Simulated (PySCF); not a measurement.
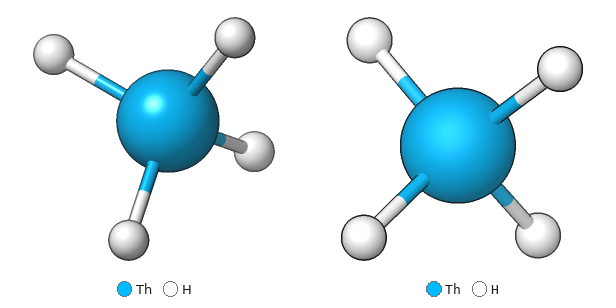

The same structure drawn twice, from different directions.

Charge 0, singlet. The geometry was computed by an optimisation with PBE0/RSC97/def2-TZVP with core potentials.

Description:

It has 5 atoms: 1 thorium and 4 hydrogen (ThH₄). The point group is Td. Coordination: 1 Th tetrahedral.

More results for the same structure follow; atom numbers are the same in all pictures, views and colours differ.

**Electronic properties**

Method: RKS-based PBE0, Th Stuttgart RSC 1997 with ECP60, H def2-TZVP; scalar-relativistic core potentials; density fitting (PySCF 2.14.0).

What does the calculation give?

- HOMO energy (Kohn–Sham orbital): −7.69 eV
- LUMO energy (Kohn–Sham orbital): −1.71 eV
- HOMO–LUMO gap: 5.98 eV
- mean static polarisability: 66.1 bohr³
- ideal-gas entropy at 298 K (rigid rotor, harmonic): 248.1 J/(mol K)
- harmonic zero-point energy: 51.8 kJ/mol

**Vibrations**

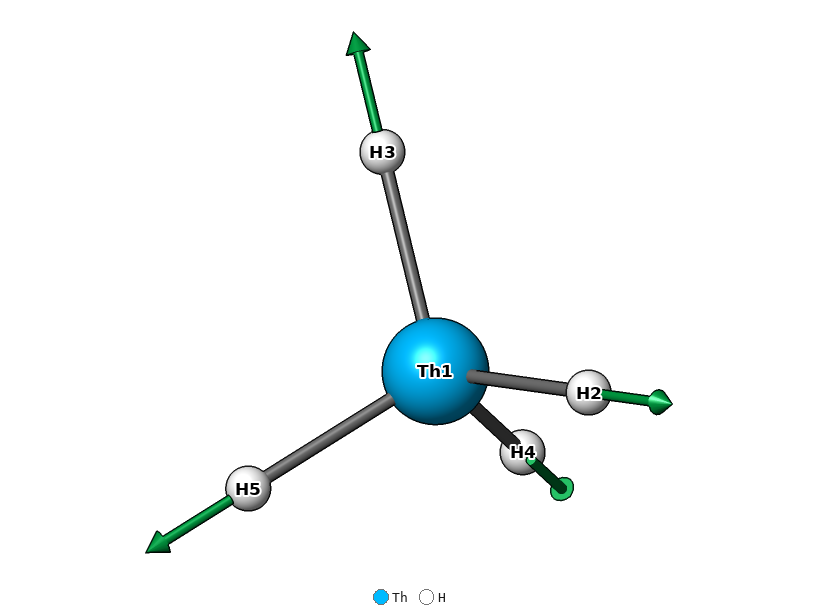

The arrows show one normal mode. Harmonic vibrations computed with RKS-based PBE0, Th Stuttgart RSC 1997 with ECP60, H def2-TZVP; scalar-relativistic core potentials; density fitting (PySCF 2.14.0) at a stationary point of the same level.

Question: Describe the motion.

Answer: Mostly in-phase stretching of 4 Th–H bonds.

Question: At what wavenumber does it lie?

Answer: 1568 cm⁻¹, symmetry a1 in Td, infrared intensity 0.0 km/mol; it is mode 9 of 9 counted from the lowest.

**Charges**

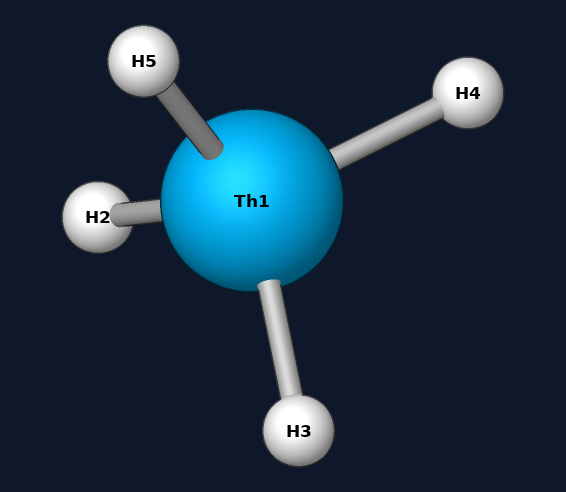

The questions are on atomic polar tensor charges. Method: RKS-based PBE0, Th Stuttgart RSC 1997 with ECP60, H def2-TZVP; scalar-relativistic core potentials; density fitting (PySCF 2.14.0).

List the atomic polar tensor charges.

| atom | value (e) |
| --- | --- |
| Th1 | 1.93 |
| H2 | −0.48 |
| H3 | −0.48 |
| H4 | −0.48 |
| H5 | −0.48 |

The search tried a few shapes and spins; others may lie lower.

The PySCF run behind this (5 atoms in its input) took 25 s of wall time on 4 threads of Arm Neoverse V1. The host was shared with other jobs.
